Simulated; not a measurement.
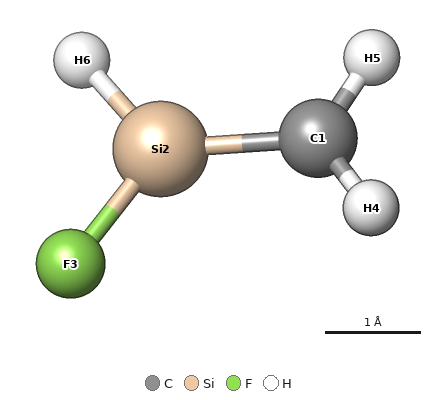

Fig. 1: The input geometry (ball-and-stick view, seen at a tilt; atoms are numbered from 1 in the order of the input). Bond lengths as drawn: C–H 1.09 Å, C–Si 1.69 Å, F–Si 1.62 Å and H–Si 1.47 Å.

## Run report: CH₃FSi, single-point calculation

System: CH₃FSi.
Method: MP2/def2-TZVP, RHF.

The geometry was optimised with B3LYP/def2-SVP.

The input:
```yaml
crystal:
  periodic: [false, false, false]
  atoms:
    - {symbol: C, position_ang: [-0.922603, 0.255332, -0.620710]}
    - {symbol: Si, position_ang: [0.183244, -0.264217, 0.551426]}
    - {symbol: F, position_ang: [0.706283, -1.792795, 0.689390]}
    - {symbol: H, position_ang: [-1.367479, -0.399246, -1.373318]}
    - {symbol: H, position_ang: [-1.223270, 1.306892, -0.641076]}
    - {symbol: H, position_ang: [0.831025, 0.543633, 1.600388]}
basis:
  gaussian:
    orbitals: def2-TZVP
correlation:
  method: mp2
  frozen_orbitals: {C: 1, F: 1, H: 0, Si: 5}
```

Machine: 1 thread of Arm Neoverse V1, 24 GiB of memory available, shared host.

Launch command:
```bash
dft run input.yaml --threads 1 --pin off --max-ram 3480MiB --events-out events.jsonl --progress --plain --runs-dir runs
```

Output:
```
Functional definition: HF
  name "HF"
  exchange = exact_x
  correlation = 0
773 factors; integrals over basis functions are off by at most 1.3e-3 eV
mean field evaluation 1: about -11644.5159 eV, gradient 3.8e1 eV
mean field evaluation 2: about -11644.5278 eV, gradient 3.8e1 eV
mean field evaluation 4: about -11647.8522 eV, gradient 2.7e0 eV
mean field evaluation 8: about -11647.9002 eV, gradient 1.5e-1 eV
mean field -11647.90036895 eV, -428.0524433285 hartree, gradient 1.9e-6 eV, S^2 0.000000; 0 other end points of the search recorded, 0 dependent functions left out
7 core orbitals not correlated: weight in the atoms' cores, before any rotation towards them, 1.000 or more for the frozen orbitals, at most 0.000 for the correlated occupied ones
reference -11647.90036895 eV, -428.0524433285 hartree; 9, 9 occupied and 101, 101 virtual orbitals, 773 factors
second order -14.33764796 eV of doubles, -0.00000000 eV of singles
Total energy: -11662.23801691 eV, -428.5793421726 hartree
```

Summary:

| quantity | value |
| --- | --- |
| outcome | converged |
| total energy | −428.579342 hartree |
| SCF energy | −428.052443 hartree |
| MP2 energy | −428.579342 hartree |
| correlation energy | −0.526899 hartree |
| basis functions | 117 |
| SCF solution under orbital rotations | stable |
| wall time | 1.4 s |
| peak memory | 0.14 GiB |
